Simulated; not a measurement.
Single-point calculation, with input and output: PtS$_{2}$

PtS$_{2}$ (slab, 6 atoms in the cell), computed with DFT, PBE, dispersion d3bj, plane waves, PAW, PAW set soft_1, no spin polarisation.

Figures and captions count atoms from 1; the log counts them from 0 in places.

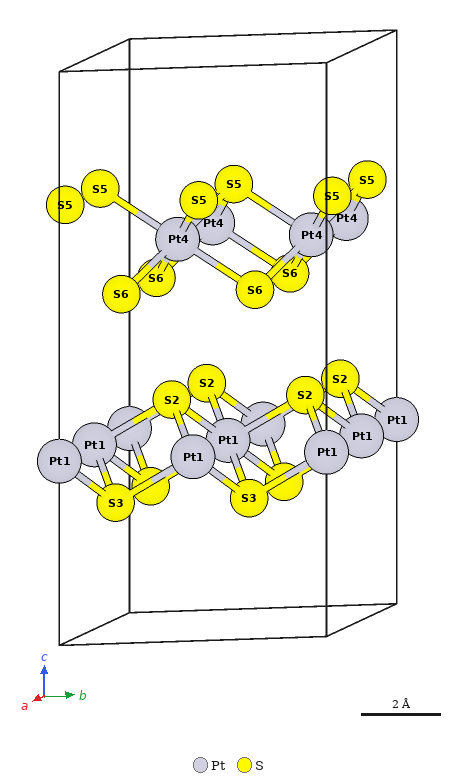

**Figure 1.** The structure as given in the input (ball-and-stick view of the 2 × 2 repeat of the cell, with the vacuum cut short, seen slightly off an axis; atoms are numbered from 1 in the order of the input). An atom can appear more than once, as a periodic image. Near neighbours in the periodic cell (some may lie outside the picture): Pt has 6 S at 2.39 Å; S has 3 Pt at 2.39 Å.

## Summary

| quantity | value |
| --- | --- |
| outcome | converged |
| electrons treated | 60 |
| free energy | −28661.8168 eV |
| Fermi energy | 2.252 eV |
| gap on the k-point mesh | 1.10 eV |
| largest force (length of the vector) | 0.129 eV/Å |
| hardware | 1 thread of Arm Neoverse V2, 24 GiB of memory available, shared host |
| wall time | 53 s |
| peak memory | 0.53 GiB |

Settings chosen away from the usual ones: scf.occupations.method set to cold (from gaussian); scf.occupations.width set to 0.15 (from 0.05); scf.mixing.algorithm set to anderson; scf.mixing.beta set to 0.5; scf.mixing.ndim set to 2; basis.ecutwfc removed. Spin–orbit coupling is left out, which matters for Pt.

## Input
```yaml
crystal:
  lattice:
    - [3.5413052833, 0.0, 0.0]
    - [-1.7706526417, 3.0668603379, 0.0]
    - [0.0, 0.0, 22.467755712]
  atoms:
    - { symbol: Pt, position: [0.0, 0.0, 0.2557135754] }
    - { symbol: S, position: [0.3333333333, 0.6666666667, 0.3105213697] }
    - { symbol: S, position: [0.6666666667, 0.3333333333, 0.2002870272] }
    - { symbol: Pt, position: [1.1666666667, 1.6666666667, 0.4911038618] }
    - { symbol: S, position: [0.8333333333, 1.0, 0.5464876807] }
    - { symbol: S, position: [0.5, 1.3333333333, 0.4361640005] }
kpoints:
  mp_grid: { grid: [9, 9, 1] }
hamiltonian:
  xc: pbe
  pseudopotentials: { kind: paw, paw: { folder: soft_1 } }
  dispersion: d3bj
scf:
  occupations: { method: cold, width: 0.15 }
  mixing: { algorithm: anderson, beta: 0.5, ndim: 2 }
output:
  forces: true
  eigenvalues: true
efield:
  axis: 3
  dipole_correction: true
  ramp_width: 0.04
```

Launch command:
```bash
dft run input.yaml --threads 1 --pin off --max-ram 3072MiB --backend cpu --events-out ev --progress --plain --runs-dir out
```

## What the program printed
```
Engine: dft, aarch64-unknown-linux-gnu
Pseudopotentials: kind: paw
Pseudopotential: Pt, paw, valence charge 18, recommended cutoff 420 eV (normal), [file]
Pseudopotential: S, paw, valence charge 6, recommended cutoff 420 eV (normal), [file]
Functional definition: PBE
  parameter kappa = 0.804
  parameter beta = 0.06672455060314922
  exchange = pbe_x(kappa = kappa, mu = beta*pi^2/3)
  correlation = pbe_c(beta = beta)
Crystal: 6 atoms, lattice volume = 244.015 Å³
Basis set: ecut = 420 eV, 4713 PW (Γ), exchange–correlation on 48×48×320 points (8 copies of the dense FFT grid, shifted against one another)
Bands: 36, of which v1, the nominal top of the filled ones, is band 30 counted from 1 (29 counted from 0)
Symmetry: 1 space group operations
Space group: P1 (ITA 1), of the structure as read, at distance tolerance 6.2e-5 Å
k-points: 41 of 81 (time reversal used)
Non-local potential: Pt, projectors of the file, l = 0: 3, l = 1: 2, l = 2: 2, l = 3: 1
Non-local potential: S, projectors of the file, l = 0: 2, l = 1: 2, l = 2: 1
PAW form: soft (Blöchl's): semilocal exchange-correlation on the pseudo side does not see the compensation charge
PAW one-centre angular grid: Pt, 590 points (default); XC on 64 Gauss nodes
PAW one-centre angular grid: S, 110 points (default); XC on 64 Gauss nodes
Initial density: superposition of atomic densities (neutral atoms: chi_scale 0, normalization atom)
Initial wavefunctions: pseudopotential atomic-orbital guess
Functional: x = pbe(κ = 0.804, μ = 0.2195149727645171), c = pbe(β = 0.06672455060314922)
SCF iter   1: F=—  HF=-28664.458944 eV  |F-HF|=—  |Δ(HF+E_count)|=         —  Δρ=6.90e-2  dr2=1.43e1  ethr=3.10e-3  p=0.000 e·Å  D=5.22e-6 V/Å  ΔV_dip=-0.00 eV  dr2_dipole=2.96e-4  V_vac-E_F(+/−)=4.64/4.64 eV  ⟨swp⟩=10.2  Hψ=8182  notcnv=0
efield: sawtooth ramp at fractional position 0.8534 (placed from the atoms, in the widest stretch of the axis that holds none; the zero of the levels goes with the place), width 0.0400; the density the first Hamiltonian is built on has a dipole p = 0.000 e·Å; the dipole correction subtracts the counter field D = 5.22e-6 V/Å, which shifts the + side's vacuum level by -0.00 eV against the − side's; the planar-averaged density in the ramp window peaks in size at 6.9e-6 e/Å³
preconditioner: auto → Resta (q_TF=auto, 2.159 Å⁻¹)  ε∞=4.4  [insulator: Δε(μ)=1.385 eV  Ē_g=8.524 eV  σ=0.150 eV  W_gap=1.00  n_scr=44 (ndim 2)  ℏωp=15.8 eV  f_vac=0.513  D(μ)=-0.00/eV (n_scr^D=0)  ε∞_Penn≈4.4  vacuum switching on, ρ_ref=5.3e-3 e/Å³]
SCF iter   2: F=—  HF=-28662.265772 eV  |F-HF|=—  |Δ(HF+E_count)|=    2.19e0  S|Δr|=   3.57e-4  Δρ=2.71e-2  dr2=2.47e0  ethr=3.10e-3  p=0.003 e·Å  D=2.41e-3 V/Å  ΔV_dip=-0.05 eV  dr2_dipole=1.15e-4  V_vac-E_F(+/−)=5.54/5.60 eV  ⟨swp⟩=3.8  Hψ=4003  notcnv=0  defer=78  κ⁻¹=1.0e0(r=1)
SCF iter   3: F=—  HF=-28661.822693 eV  |F-HF|=—  |Δ(HF+E_count)|=   4.43e-1  S|Δr|=   3.58e-4  Δρ=1.19e-2  dr2=1.33e-1  ethr=3.10e-3  p=0.002 e·Å  D=1.34e-3 V/Å  ΔV_dip=-0.03 eV  dr2_dipole=1.37e-4  V_vac-E_F(+/−)=5.30/5.33 eV  ⟨swp⟩=3.0  Hψ=2531  notcnv=0  defer=63  κ⁻¹=1.0e0(r=1)
SCF iter   4: F=—  HF=-28661.817828 eV  |F-HF|=—  |Δ(HF+E_count)|=   4.87e-3  S|Δr|=   8.05e-8  Δρ=6.27e-3  dr2=4.28e-2  ethr=2.22e-4  p=0.004 e·Å  D=3.15e-3 V/Å  ΔV_dip=-0.07 eV  dr2_dipole=6.12e-5  V_vac-E_F(+/−)=5.23/5.30 eV  ⟨swp⟩=1.8  Hψ=1731  notcnv=0  defer=63  κ⁻¹=1.0e0(r=1)
SCF iter   5: F=—  HF=-28661.816204 eV  |F-HF|=—  |Δ(HF+E_count)|=   1.62e-3  S|Δr|=   3.90e-7  Δρ=7.58e-4  dr2=4.49e-3  ethr=7.14e-5  p=0.001 e·Å  D=9.98e-4 V/Å  ΔV_dip=-0.02 eV  dr2_dipole=7.11e-4  V_vac-E_F(+/−)=5.16/5.19 eV  ⟨swp⟩=2.0  Hψ=2154  notcnv=0  defer=63  κ⁻¹=1.0e0(r=1)
SCF iter   6: F=—  HF=-28661.816518 eV  |F-HF|=—  |Δ(HF+E_count)|=   3.13e-4  S|Δr|=   1.96e-7  Δρ=5.92e-4  dr2=2.81e-3  ethr=7.48e-6  p=0.006 e·Å  D=4.58e-3 V/Å  ΔV_dip=-0.10 eV  dr2_dipole=5.04e-4  V_vac-E_F(+/−)=5.14/5.24 eV  ⟨swp⟩=2.1  Hψ=1998  notcnv=0  defer=63  κ⁻¹=1.0e0(r=1)
SCF iter   7: F=—  HF=-28661.816476 eV  |F-HF|=—  |Δ(HF+E_count)|=   4.21e-5  S|Δr|=   7.14e-8  Δρ=3.39e-4  dr2=3.98e-4  ethr=4.68e-6  p=0.004 e·Å  D=2.85e-3 V/Å  ΔV_dip=-0.06 eV  dr2_dipole=5.96e-7  V_vac-E_F(+/−)=5.14/5.20 eV  ⟨swp⟩=1.7  Hψ=1529  notcnv=0  defer=63  κ⁻¹=1.0e0(r=1)
SCF iter   8: F=—  HF=-28661.816646 eV  |F-HF|=—  |Δ(HF+E_count)|=   1.70e-4  S|Δr|=   2.16e-8  Δρ=2.20e-4  dr2=1.76e-4  ethr=6.63e-7  p=0.004 e·Å  D=3.03e-3 V/Å  ΔV_dip=-0.07 eV  dr2_dipole=1.34e-6  V_vac-E_F(+/−)=5.13/5.20 eV  ⟨swp⟩=2.1  Hψ=1945  notcnv=0  defer=63  κ⁻¹=1.0e0(r=1)
SCF iter   9: F=—  HF=-28661.816794 eV  |F-HF|=—  |Δ(HF+E_count)|=   1.48e-4  S|Δr|=   5.46e-8  Δρ=7.47e-5  dr2=4.00e-5  ethr=2.94e-7  p=0.004 e·Å  D=2.76e-3 V/Å  ΔV_dip=-0.06 eV  dr2_dipole=8.05e-6  V_vac-E_F(+/−)=5.13/5.19 eV  ⟨swp⟩=2.0  Hψ=2233  notcnv=0  defer=63  κ⁻¹=1.0e0(r=1)
SCF iter  10: F=—  HF=-28661.816810 eV  |F-HF|=—  |Δ(HF+E_count)|=   1.60e-5  S|Δr|=   4.97e-8  Δρ=5.91e-5  dr2=2.54e-5  ethr=6.67e-8  p=0.004 e·Å  D=3.14e-3 V/Å  ΔV_dip=-0.07 eV  dr2_dipole=5.18e-6  V_vac-E_F(+/−)=5.12/5.19 eV  ⟨swp⟩=2.0  Hψ=1787  notcnv=0  defer=63  κ⁻¹=1.0e0(r=1)
SCF iter  11: F=—  HF=-28661.816814 eV  |F-HF|=—  |Δ(HF+E_count)|=   4.11e-6  S|Δr|=   2.62e-8  Δρ=3.79e-5  dr2=5.61e-6  ethr=4.24e-8  p=0.004 e·Å  D=2.96e-3 V/Å  ΔV_dip=-0.07 eV  dr2_dipole=1.43e-9  V_vac-E_F(+/−)=5.12/5.19 eV  ⟨swp⟩=1.3  Hψ=1471  notcnv=0  defer=63  κ⁻¹=1.0e0(r=1)
SCF iter  12: F=—  HF=-28661.816819 eV  |F-HF|=—  |Δ(HF+E_count)|=   4.48e-6  S|Δr|=   2.55e-9  Δρ=2.56e-5  dr2=2.59e-6  ethr=9.34e-9  p=0.004 e·Å  D=2.98e-3 V/Å  ΔV_dip=-0.07 eV  dr2_dipole=3.23e-8  V_vac-E_F(+/−)=5.12/5.19 eV  ⟨swp⟩=2.1  Hψ=1968  notcnv=0  defer=63  κ⁻¹=1.0e0(r=1)
SCF iter  13: F=—  HF=-28661.816823 eV  |F-HF|=—  |Δ(HF+E_count)|=   3.76e-6  S|Δr|=   7.11e-9  Δρ=7.81e-6  dr2=5.25e-7  ethr=4.31e-9  p=0.004 e·Å  D=2.94e-3 V/Å  ΔV_dip=-0.07 eV  dr2_dipole=1.72e-7  V_vac-E_F(+/−)=5.12/5.18 eV  ⟨swp⟩=2.0  Hψ=2296  notcnv=0  defer=63  κ⁻¹=1.0e0(r=1)
SCF iter  14: F=—  HF=-28661.816823 eV  |F-HF|=—  |Δ(HF+E_count)|=   3.86e-9  S|Δr|=   2.49e-9  Δρ=6.98e-6  dr2=3.48e-7  ethr=8.75e-10  p=0.004 e·Å  D=2.99e-3 V/Å  ΔV_dip=-0.07 eV  dr2_dipole=9.34e-8  V_vac-E_F(+/−)=5.12/5.19 eV  ⟨swp⟩=2.1  Hψ=1733  notcnv=0  defer=63  κ⁻¹=1.0e0(r=1)
SCF iter  15: F=-28661.816823 eV  HF=-28661.816823 eV  |F-HF|=1.13e-7  |Δ(HF+E_count)|=   1.04e-7  S|Δr|=   1.60e-9  Δρ=4.15e-6  dr2=6.90e-8  ethr=1.67e-10  p=0.004 e·Å  D=2.97e-3 V/Å  ΔV_dip=-0.07 eV  dr2_dipole=3.15e-11  V_vac-E_F(+/−)=5.12/5.18 eV  ⟨swp⟩=15.7  Hψ=7182  notcnv=0
SCF 1 converged in 15 iterations: F = -28661.816823 eV  dr2 = 6.90e-8
  greatest PAW one-centre occupation: 1.000 electrons in one spin orbital (limit 2), on the Pt atom at site 0 (counted from 0), in its partial waves of l = 0
```

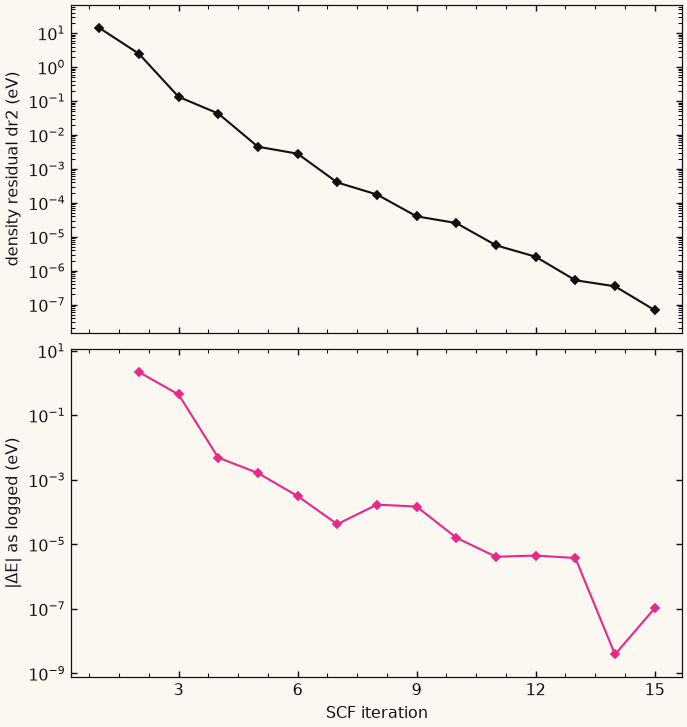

**Figure 2.** Convergence of the self-consistent field: density residual dr2 and size of the energy change against the SCF iteration. The residual falls at every step.

```
SCF converged after 15 iterations
Stability not checked: this state was not tested for a lower state beside it, because cold or Methfessel-Paxton smearing, or corrected tetrahedra, fill the levels in a way that the test cannot read (fill_not_monotonic; see scf.lower_state_search)
Free energy (F): -28661.816823 eV
F+E_penalty+E_count: -28661.816823 eV  (lagrangian_ev)
Harris-Foulkes:  -28661.816823 eV  (|F-HF|=1.13e-7)
Internal energy: -28661.816823 eV  (E = F + TS)
E sigma→0 (E₀):  -28661.816823 eV
Entropy (-TS):   0.000000 eV (0.000 meV/atom)
Fermi energy:    2.252428 eV
Step filling:    the computed levels leave a gap of 1.1004 eV = 7.3 smearing widths at the electron count; against every level under it full and every level over it empty, smearing changes F+E_penalty+E_count by -6.03e-8 meV and its σ→0 estimate by -4.34e-6 meV
Dipole field:    D = 0.002960 V/Å  (p = 0.003992 e·Å, saw-weighted, corrected)
Work function:   Φ+ = 5.1179 eV   Φ− = 5.1844 eV
Levels:          The Fermi level and band energies are counted from a zero that moves with the ramp; work functions are not
--- Per-component energies (eV) ---
  E_band       = -1173.186076
  E_kinetic    = 1611.766175
  E_local      = -42480.955968  (includes V_loc(G=0)·N_el)
  E_nonlocal   = 543.850503
  E_hartree    = 20348.579164
  E_xc         = -819.100531
  E_vxc        = -872.088156  (∫ρ·V_xc dr)
  E_paw        = -21400.857888  (= ΣΔE_a)
  E_vpaw       = -672.899822  (= ΣTr[D̂ρ^β])
  E_aug_tail   = 0.002214  (compensation charges beyond the density's cutoff)
  E_efield     = 0.000006  (sawtooth field / dipole correction)
  E_vefield    = -0.000004  (∫n·V_field dr)
  E_ewald      = 13536.917349
  E_disp       = -2.017847  (pairwise vdW)
  E_smearing   = 0.000000  (= −TS)
  E_closure    = -0.000000  (closes the sum)
  E_count      = -0.000000  (occupations off the electron count; not in F)
  Σ components = -28661.816823   (vs F -28661.816823, Δ=0.00e0)
--- Forces (eV/Å), atoms counted from 1 ---
  atom   1  Pt     0.07030937    -0.01817902     0.00043111
  atom   2  S     -0.11349551     0.06201449     0.00005096
  atom   3  S     -0.04883650     0.01622892    -0.00049062
  atom   4  Pt     0.00099593     0.02571595    -0.00179966
  atom   5  S      0.01052719    -0.02150099     0.00095612
  atom   6  S      0.08050476    -0.06427823     0.00086404
  max |Σ_I F_I| component: 1.20e-5 eV/Å
--- Band table (eV; the first three rows and the last of 41) ---
  k-point 0: bands = ["-97.5818", "-97.5245", "-51.7313", "-51.7290", "-51.6750", "-51.6702", "-51.6456", "-51.5884", "-13.1365", "-12.9772", "-10.9742", "-10.6688", "-4.5860", "-4.5604", "-4.5573", "-4.5085", "-4.5022", "-3.9648", "-1.8789", "-1.8778", "-1.8210", "-1.8200", "-0.3500", "0.2065", "0.2706", "0.6916", "0.7444", "0.8088", "0.8496", "1.2340", "4.1492", "4.2385", "4.3105", "4.4010", "6.5775", "6.6862"]
  k-point 1: bands = ["-97.5818", "-97.5245", "-51.7323", "-51.7314", "-51.6771", "-51.6714", "-51.6453", "-51.5881", "-12.9810", "-12.8217", "-10.9946", "-10.7155", "-4.6286", "-4.5046", "-4.4676", "-4.4107", "-4.3476", "-3.8197", "-2.1289", "-2.0666", "-1.9993", "-1.9416", "-0.4602", "-0.3466", "0.0957", "0.7595", "0.8218", "0.8768", "0.9605", "1.5839", "3.5234", "3.6829", "4.0330", "4.1487", "6.9022", "7.0257"]
  k-point 2: bands = ["-97.5817", "-97.5244", "-51.7384", "-51.7336", "-51.6832", "-51.6736", "-51.6444", "-51.5872", "-12.5498", "-12.3923", "-11.0476", "-10.8326", "-4.6143", "-4.3722", "-4.2429", "-4.1839", "-3.9277", "-3.5269", "-2.8939", "-2.8194", "-2.1636", "-2.1047", "-0.9774", "-0.8903", "0.3857", "0.6907", "0.7397", "0.7998", "0.8782", "1.3513", "2.7493", "3.1803", "3.7822", "3.9167", "7.4502", "7.5241"]
  k-point 40: bands = ["-97.5814", "-97.5241", "-51.7499", "-51.7361", "-51.6931", "-51.6777", "-51.6430", "-51.5858", "-11.6602", "-11.4955", "-11.1239", "-10.9887", "-4.9398", "-4.8078", "-4.1129", "-4.0410", "-3.6035", "-3.3177", "-2.8854", "-2.5609", "-2.2524", "-2.1820", "-1.0501", "-0.9545", "-0.8509", "-0.6225", "-0.3444", "-0.1143", "0.4412", "0.7611", "3.2561", "3.3722", "3.7900", "3.9467", "6.8033", "7.3148"]
```

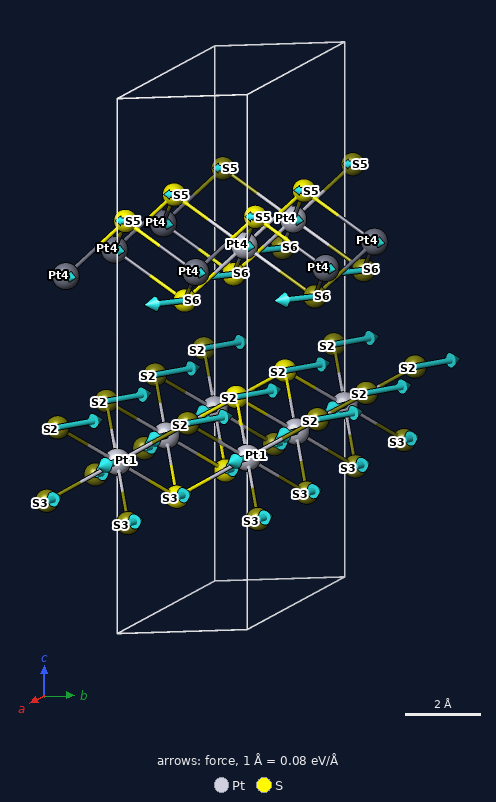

**Figure 3.** Forces on the atoms as teal arrows (ball-and-stick view of the 2 × 1 repeat of the cell, with the vacuum cut short, seen slightly off an axis; neighbours outside the cell are drawn fainter; atoms are numbered from 1 in the order of the input). The largest act on S2 (0.13 eV/Å); S6 (0.10 eV/Å); Pt1 (0.07 eV/Å); S3 (0.05 eV/Å). The geometry is not a stationary point of this energy.
